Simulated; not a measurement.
# Stack of honeycomb ZnO under Hf2CO2 MXene, shifted by a third of the diagonal in a perpendicular field, part 2 of 2

Wanted: the out-of-plane response of the stack of honeycomb ZnO under Hf2CO2 MXene, shifted by a third of the diagonal. A positive field points along +c.

Plane-wave DFT, PBE-D3(BJ), built-in PAW.

So far. Step 2 (Relaxing the slab): The lattice constant a goes from 3.289 to 3.261 Å.

## Step 3: Single point, field 0, start network

A sawtooth potential applies the field, turning back in the middle of the vacuum. With the dipole correction the typed value is the field outside the slab. The induced dipole is small, so the SCF threshold is tight.

The cell differs from the one that the last finished run ended in (c 46.753 → 25.928 Å).

File input.yaml:

```yaml
crystal:
  lattice:
    - [3.2613589856, 0.0, 0.0]
    - [-1.6306794928, 2.8244197324, 0.0]
    - [0.0, 0.0, 25.9281198658]
  atoms:
    - { symbol: O, position: [0.6666666667, 0.3333333333, 0.3471134832] }
    - { symbol: Zn, position: [0.3333333333, 0.6666666667, 0.3477333708] }
    - { symbol: O, position: [0.6666666667, 0.3333333333, 0.4745139883] }
    - { symbol: Hf, position: [0.0, 0.0, 0.510606388] }
    - { symbol: C, position: [0.3333333333, 0.6666666667, 0.5636463024] }
    - { symbol: Hf, position: [0.6666666667, 0.3333333333, 0.6166978947] }
    - { symbol: O, position: [0.0, 0.0, 0.6528865168] }
kpoints:
  mp_grid: { grid: [18, 18, 1] }
  band_path:
    path: [[0, 0, 0], [0.5, 0, 0], [0.33333333, 0.33333333, 0], [0, 0, 0]]
    npoints: 16
hamiltonian:
  xc: pbe
  dispersion: d3bj
scf:
  occupations: { method: fermi_dirac, width: 0.02585 }
  convergence: { dr2_threshold: 1.0e-10 }
efield:
  axis: 3
  dipole_correction: true
  ramp_position: 0.97
  ramp_width: 0.06
  amplitude: 0
output:
  dos: { projected: true, e_range: [-6, 5] }
  write_potential: true
  write_density: true
  volumetric_format: npy
  elf: true
```

Launch:

```
> dft run input.yaml --threads 2 --pin off --max-ram 3072MiB --backend cpu --events-out ev --progress --plain --runs-dir out
```

Numbers of over 12 decimals in the logs are rounded to 6 here.

Output:

```text
[...]
Crystal: 7 atoms, lattice volume = 238.835 Å³
Basis set: ecut = 420 eV, 4743 PW (Γ)
Bands: 52, of which v1, the nominal top of the filled ones, is band 43 counted from 1 (42 counted from 0)
Symmetry: 6 space group operations
[...]
k-points: 37 of 324 (time reversal used)
[...]
SCF iter   1: F=—  HF=-36722.562971 eV  |F-HF|=—  |Δ(HF+E_count)|=         —  Δρ=3.51e-3  dr2=9.75e-2  ethr=1.77e-3  p=-0.069 e·Å  D=-5.25e-2 V/Å  ΔV_dip=1.36 eV  dr2_dipole=3.56e-2  V_vac-E_F(+/−)=5.30/3.94 eV  ⟨swp⟩=7.6  Hψ=7909  notcnv=0  defer=4
efield: sawtooth ramp at fractional position 0.9700 (set: `efield.ramp_position`, or a place that a band, a saddle search or an elastic batch's reference lends), width 0.0600; the density the first Hamiltonian is built on has a dipole p = -0.069 e·Å; the dipole correction subtracts the counter field D = -5.25e-2 V/Å, which shifts the + side's vacuum level by +1.36 eV against the − side's; the planar-averaged density in the ramp window peaks in size at 1.0e-5 e/Å³
[...]
SCF iter   2: F=—  HF=-36722.553818 eV  |F-HF|=—  |Δ(HF+E_count)|=   9.15e-3  Δρ=2.88e-3  dr2=6.50e-2  ethr=1.13e-4  p=-0.012 e·Å  D=-8.86e-3 V/Å  ΔV_dip=0.23 eV  dr2_dipole=3.34e-3  V_vac-E_F(+/−)=4.85/4.62 eV  ⟨swp⟩=3.7  Hψ=3336  notcnv=0  defer=120
[...]
SCF iter  13: F=-36722.543972 eV  HF=-36722.543972 eV  |F-HF|=1.96e-10  |Δ(HF+E_count)|=  1.46e-11  Δρ=8.86e-8  dr2=3.59e-11  ethr=1.00e-12  p=0.005 e·Å  D=3.95e-3 V/Å  ΔV_dip=-0.10 eV  dr2_dipole=4.54e-12  V_vac-E_F(+/−)=4.75/4.86 eV  ⟨swp⟩=14.6  Hψ=7106  notcnv=0
SCF 1 converged in 13 iterations: F = -36722.543972 eV  dr2 = 3.59e-11
[...]
NSCF: frozen V_eff on 49 k-points
efield: sawtooth ramp at fractional position 0.9700 (kept from the solve that this one continues, or follows in the run), width 0.0600; the density the first Hamiltonian is built on has a dipole p = 0.005 e·Å; the dipole correction subtracts the counter field D = 3.95e-3 V/Å, which shifts the + side's vacuum level by -0.10 eV against the − side's; the planar-averaged density in the ramp window peaks in size at 2.8e-6 e/Å³
[...]
SCF converged after 13 iterations
Free energy (F): -36722.543972 eV
[...]
Internal energy: -36722.543972 eV  (E = F + TS)
E sigma→0 (E₀):  -36722.543972 eV
Entropy (-TS):   -0.000000 eV (-0.000 meV/atom)
Fermi energy:    2.234209 eV
Dipole field:    D = 0.003943 V/Å  (p = 0.005204 e·Å, saw-weighted, corrected)
Work function:   Φ+ = 4.7528 eV   Φ− = 4.8550 eV
Levels:          The Fermi level and band energies are counted from a zero that moves with the ramp; work functions are not
[...]
--- Band table (eV; the first three rows and the last of 37) ---
  k-point 0: bands = [... 39 lower, 1.6130, 1.6130, 1.8936, 1.8936, 3.6001, 3.8752, 3.8752, 4.2397, ... 5 higher]
  k-point 1: bands = [... 39 lower, 1.3205, 1.4882, 1.6997, 1.8386, 3.7770, 3.8915, 4.0297, 4.2844, ... 5 higher]
  k-point 2: bands = [... 39 lower, 0.6892, 1.2070, 1.2577, 1.6806, 3.6843, 4.1943, 4.3850, 4.5468, ... 5 higher]
  k-point 36: bands = [... 39 lower, -0.8717, -0.8305, -0.8280, 1.1335, 4.2124, 5.1867, 5.2194, 6.1336, ... 5 higher]
```

Elapsed: 90 s, on 2 threads of Intel Xeon at 2.50GHz (Skylake/Cascade Lake), shared host; peak memory 0.83 GiB.

In the SCF lines HF is the Harris–Foulkes energy and dr2 the Hartree energy of the density residual, in eV; the loop may stop once dr2 is under the threshold and the program's other checks hold. Hψ counts applications of the Hamiltonian.

This step gave:

```yaml
dipole_along_the_normal: 0.005204 e·Å
gap_along_the_path: 0.6975 eV
smallest_direct_gap_along_the_path: 1.645 eV
step_between_the_vacuum_levels: -0.1021 eV
ionisation_energy_upper_face: 5.093 eV
electron_affinity_upper_face: 4.396 eV
ionisation_energy_lower_face: 5.196 eV
gap_the_smaller_of_path_and_mesh: 0.6975 eV
```

Running mean over a fixed 2.7 Å (it still follows the layers) of the planar mean; the ramp of the sawtooth is left out. Table of electron's electrostatic potential energy less the Fermi level by z:

```csv
z (Å),electron's electrostatic potential energy less the Fermi level (eV)
4,4.85
5,4.85
6,4.82
7,4.10
8,-1.42
9,-3.17
10,-1.72
11,1.30
12,-4.40
13,-9.14
14,-9.59
15,-9.30
16,-9.81
17,-5.79
18,0.803
19,4.53
20,4.74
21,4.75
22,4.75
```

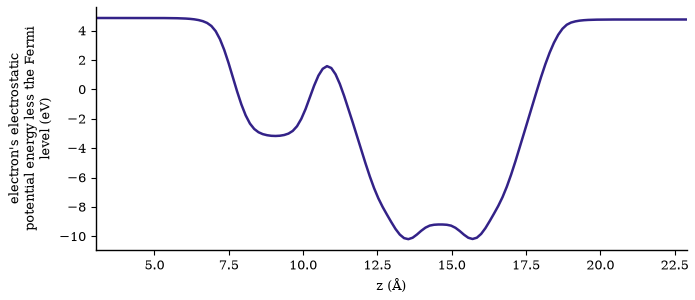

Electron's electrostatic potential energy less the Fermi level against z.

The density of states has structure finer than the step of the table below, so its rows give means over 0.5 eV, whole bins alone (the curve runs from -6 to 2.35 eV). Peaks (eV: height): -5.70: 23.5, -5.64: 25.0, -5.37: 13.9, -5.20: 34.0, -5.15: 24.1, -5.09: 22.8, -4.98: 25.7.

Density of states against energy, zero at the Fermi level of the run, which the smearing sets inside the gap; means over each step:

```csv
energy (eV),density of states (states/eV a cell)
-5.5,11.9
-5.0,15.2
-4.5,6.27
-4.0,1.60
-3.5,2.85
-3.0,3.70
-2.5,4.17
-2.0,5.49
-1.5,4.14
-1.0,1.72
-0.5,0.476
0.0,0
0.5,0.709
1.0,1.46
1.5,1.69
2.0,0.954
```

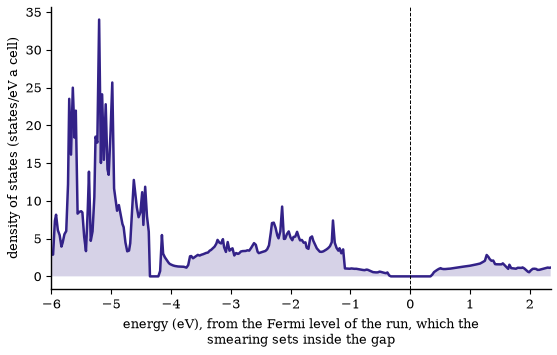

Density of states against energy.

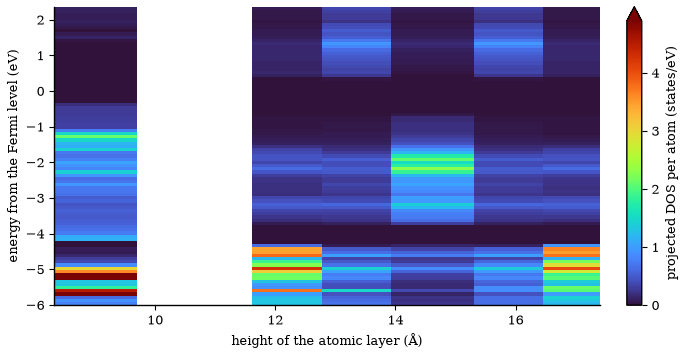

Projected DOS per atom over height of the atomic layer and energy from the Fermi level. Layers: ZnO O Hf C Hf O from below.

Electronic bands along the path, in eV, zero at the Fermi level of the run, which the smearing sets inside the gap:

```csv
point,band 40,band 41,band 42,band 43,band 44,band 45,band 46,band 47
Γ,-0.62,-0.62,-0.34,-0.34,1.37,1.64,1.64,2.01
M,-2.25,-2.12,-1.77,-1.29,0.36,2.91,4.06,4.20
K,-3.11,-3.06,-3.06,-1.10,1.98,2.95,2.99,3.90
Γ,-0.62,-0.62,-0.34,-0.34,1.37,1.64,1.64,2.01
```

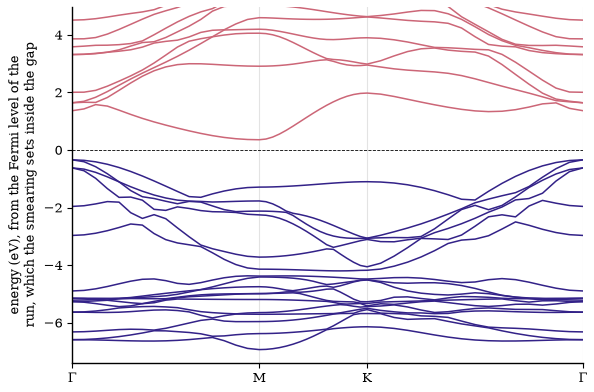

Electronic bands along the path; lines of filled and empty bands in two colours.

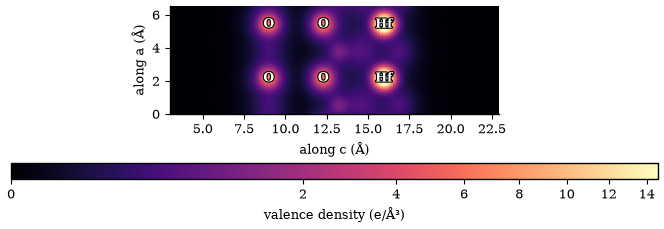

Valence density in the ca plane at fractional y = 0.333, with atoms of O and Hf within 0.2 Å of it. It is the smooth field of the valence electrons, not physical close to the nuclei. The colour scale is stretched toward low values. The far vacuum is left out of the map.

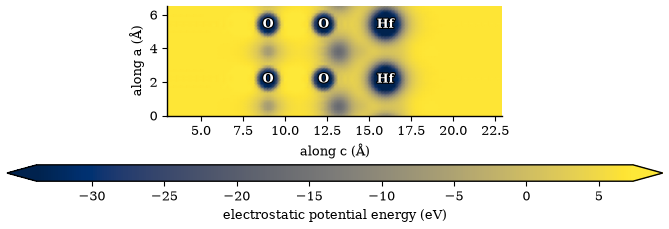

Electrostatic potential energy in the ca plane at fractional y = 0.333, with atoms of O and Hf within 0.2 Å of it. With pseudopotentials it is smooth inside the atoms' cores, unlike the true potential. The far vacuum is left out of the map.

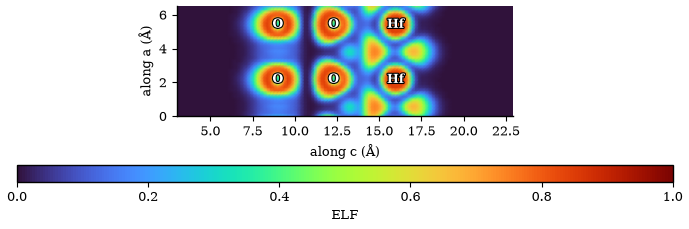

ELF in the ca plane at fractional y = 0.333, with atoms of O and Hf within 0.2 Å of it. It is the smooth field of the valence electrons, not physical close to the nuclei. The far vacuum is left out of the map.

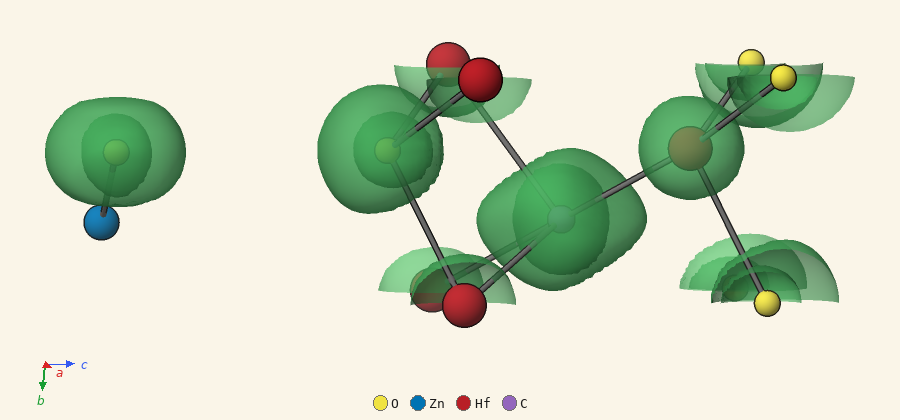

Surface of ELF = 0.78. Bonds to atoms that aren't drawn are left out.

The gap is 0.70 eV, with the valence edge 5.09 eV and the conduction edge 4.40 eV under the upper vacuum level. Spin-orbit coupling, left out in this run, matters for the bands of elements this heavy.

## Step 4: Single point, field 0.1 V/Å

Edit input.yaml of step 3 so:

```diff
@@ -27,7 +27,6 @@
   dipole_correction: true
-  ramp_position: 0.97
-  ramp_width: 0.06
-  amplitude: 0
+  ramp_position: 0.9426
+  ramp_width: 0.0997
+  amplitude: 0.1
 output:
-  dos: { projected: true, e_range: [-6, 5] }
   write_potential: true
@@ -35,2 +34 @@
   volumetric_format: npy
-  elf: true
```

Output:

```text
[...]
Crystal: 7 atoms, lattice volume = 238.835 Å³
Basis set: ecut = 420 eV, 4743 PW (Γ)
Bands: 52, of which v1, the nominal top of the filled ones, is band 43 counted from 1 (42 counted from 0)
Symmetry: 6 space group operations
[...]
k-points: 37 of 324 (time reversal used)
[...]
k-point 0: bands = [... 39 lower, 1.6767, 1.6767, 1.7882, 1.7882, 3.4952, 3.9391, 3.9391, 4.3015, ... 5 higher]
  k-point 1: bands = [... 39 lower, 1.3839, 1.5520, 1.5949, 1.7331, 3.6780, 3.9511, 4.0936, 4.3443, ... 5 higher]
  k-point 2: bands = [... 39 lower, 0.7515, 1.1541, 1.2709, 1.5750, 3.7464, 4.1003, 4.4489, 4.6000, ... 5 higher]
  k-point 36: bands = [... 39 lower, -0.8077, -0.7738, -0.7563, 1.0283, 4.2763, 5.2341, 5.2999, 6.1974, ... 5 higher]
[key lines of the parts left out:]
SCF converged after 16 iterations
Free energy (F): -36722.546475 eV
Fermi energy:    2.213502 eV
Dipole field:    D = 0.033980 V/Å  (p = 0.044850 e·Å, saw-weighted, corrected)
```

Elapsed: 1.8 min, on 2 threads; peak memory 0.81 GiB; 3.4 min of CPU time.

The dipole is 0.0449 e·Å, 0.0396 e·Å from its value without field, and the gap 0.867 eV.

## Step 5: Single point, field -0.1 V/Å

Edit input.yaml of step 4 so:

```diff
@@ -29,3 +29,3 @@
   ramp_width: 0.0997
-  amplitude: 0.1
+  amplitude: -0.1
 output:
```

Output:

```text
[...]
Crystal: 7 atoms, lattice volume = 238.835 Å³
Basis set: ecut = 420 eV, 4743 PW (Γ)
Bands: 52, of which v1, the nominal top of the filled ones, is band 43 counted from 1 (42 counted from 0)
Symmetry: 6 space group operations
[...]
k-points: 37 of 324 (time reversal used)
[...]
k-point 0: bands = [... 39 lower, 1.5474, 1.5474, 1.9962, 1.9962, 3.6986, 3.8095, 3.8095, 4.1779, ... 5 higher]
  k-point 1: bands = [... 39 lower, 1.2551, 1.4225, 1.8020, 1.9412, 3.8078, 3.8890, 3.9640, 4.2268, ... 5 higher]
  k-point 2: bands = [... 39 lower, 0.6251, 1.1413, 1.3592, 1.7832, 3.6195, 4.2678, 4.3193, 4.5068, ... 5 higher]
  k-point 36: bands = [... 39 lower, -0.9373, -0.9010, -0.8887, 1.2357, 4.1467, 5.1372, 5.1373, 6.0683, ... 5 higher]
[key lines of the parts left out:]
SCF converged after 17 iterations
Free energy (F): -36722.545435 eV
Fermi energy:    2.252775 eV
Dipole field:    D = -0.026122 V/Å  (p = -0.034478 e·Å, saw-weighted, corrected)
```

Run time: 1.8 min. Hardware: 2 threads; peak memory 0.81 GiB; 3.5 min of CPU time.

The dipole is -0.0345 e·Å, -0.0397 e·Å from its value without field, and the gap 0.529 eV.

## Step 6: Response, atoms held

This step: plane-wave DFT, PBE-D3(BJ), built-in PAW; response to a field along the normal, atoms held.

The dipoles give the slope, and the difference of two potentials shows where the field is screened.

This step gave:

```yaml
equivalent_conductor_thickness_p_eps_0ae: 7.792 Å
distance_between_the_outer_atoms: 7.928 Å
```

Dipole of the cell against applied field:

```csv
applied field (V/Å),dipole of the cell (e·Å)
-0.1000,-0.0345
0.0000,0.00520
0.1000,0.0449
```

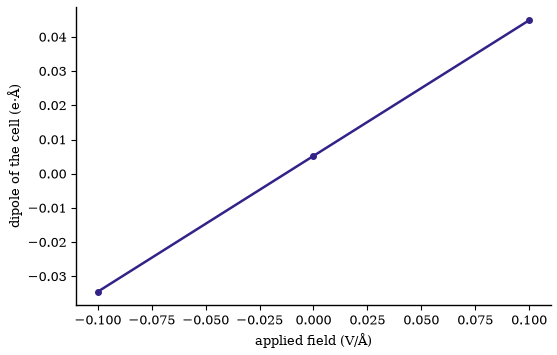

Dipole of the cell against applied field.

Local field over the applied field, running mean. From the potentials at -0.1 and 0.1 V/Å; running mean over 2.8 Å. Local field over applied field against z:

```csv
z (Å),local field over applied field
5,0.996
6,0.964
7,0.795
8,0.486
9,0.308
10,0.413
11,0.508
12,0.380
13,0.162
14,0.0707
15,0.0699
16,0.135
17,0.361
18,0.664
19,0.910
20,0.989
21,0.999
```

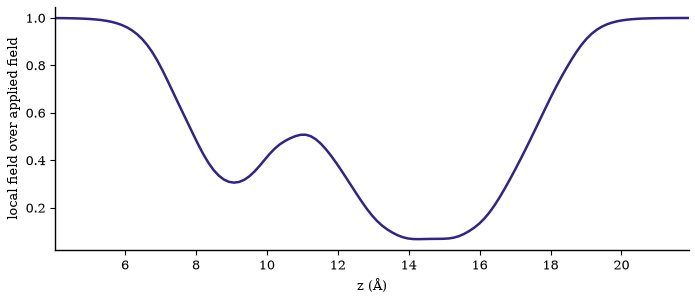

Local field over applied field against z.

The induced electron density oscillates, so the rows of the table below give means over windows of 1 Å about each position, cut where the curve ends. Its maxima inside the range that stand out by 2 % of the span (Å: e/Å³ per V/Å): 8.1: 0.00409, 9.2: 5.9e-4, 11.7: 0.00319, 12.5: 0.00171, 14.0: 6.7e-4, 16.0: 1.1e-4, 17.0: -0.00137. Its minima: 8.8: -4.6e-4, 9.8: -0.00384, 12.2: 0.00125, 13.3: -1.3e-4, 15.3: -7.1e-4, 16.7: -0.00184, 17.6: -0.00355.

Electrons, planar mean, per unit field. Table of induced electron density by z; means over each step:

```csv
z (Å),induced electron density (e/Å³ per V/Å)
5,1.8e-5
6,1.6e-4
7,0.00112
8,0.00341
9,8.1e-5
10,-0.00306
11,6.5e-4
12,0.00217
13,4.1e-4
14,3.7e-4
15,-3.3e-4
16,-1.8e-4
17,-0.00191
18,-0.00245
19,-4.3e-4
20,-4.2e-5
21,-3.4e-6
```

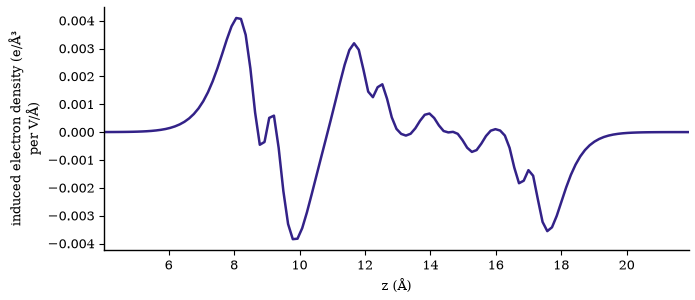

Induced electron density, plotted against z.

The smaller of the gaps on the path and on the k-mesh, counted as 0 under 0.03 eV. Gap against applied field:

```csv
applied field (V/Å),gap (eV)
-0.1000,0.529
0.0000,0.698
0.1000,0.867
```

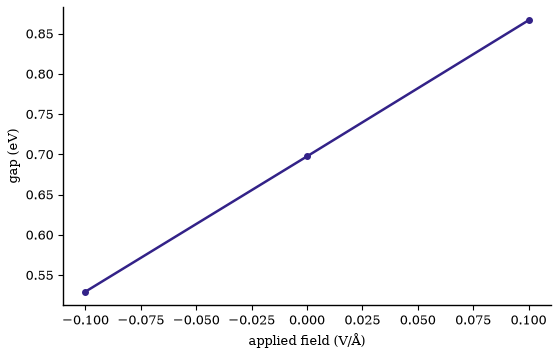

Gap, plotted against applied field.

By hand: between -0.1 and 0.1 V/Å the dipole changes by 0.07933 e·Å, a slope of 0.3966 e·Å²/V. A perfect conductor of thickness t has p = ε₀AEt, so t = 180.95 × 0.3966 / 9.211 = 7.79 Å (e/ε₀ = 180.95 V·Å, A in Å²).

The induced dipole is that of a conductor 7.79 Å thick.

## Step 7: Summary of results

```json
{
  "gap without field": "0.697 eV",
  "ionisation energy, upper face": "5.09 eV",
  "electron affinity, upper face": "4.40 eV",
  "step between the vacuum levels": "-0.102 eV",
  "equivalent conductor thickness, atoms held": "7.79 Å"
}
```

**Reading.** The induced dipole equals that of a perfect conductor 7.79 Å thick, while the outer atoms lie 7.93 Å apart; an out-of-plane ε follows only once a thickness t is chosen, by 1 − 1/ε = 7.79 Å / t. The two faces differ: the vacuum level above lies 0.10 eV lower than the one below. The gap goes from 0.70 eV to 0.53 eV at -0.1 V/Å. With the field reversed the gap is 0.87 eV at 0.1 V/Å. Semilocal functionals give gaps that are too small, and excitons are not included. Spin-orbit coupling is left out, which matters for the bands of elements this heavy. The MXene's terminations sit over the metal atoms of its far layer; the site over carbon or nitrogen, which some compounds prefer, was not run.

[Logs are printed without paths, hosts, clocks, repeated set-up lines and the standing remarks that a program may print on its own settings, such as how far it seeks lower states.]

[Hosts, paths, dates, database ids (printed as entryN), source tags and the programs' standing remarks are cut or masked in the printed files.]

[Maps of the electrostatic potential energy from the program leave out the sawtooth potential of an applied field or a dipole correction, so their vacuum need not be flat; planar profiles and work functions include it.]
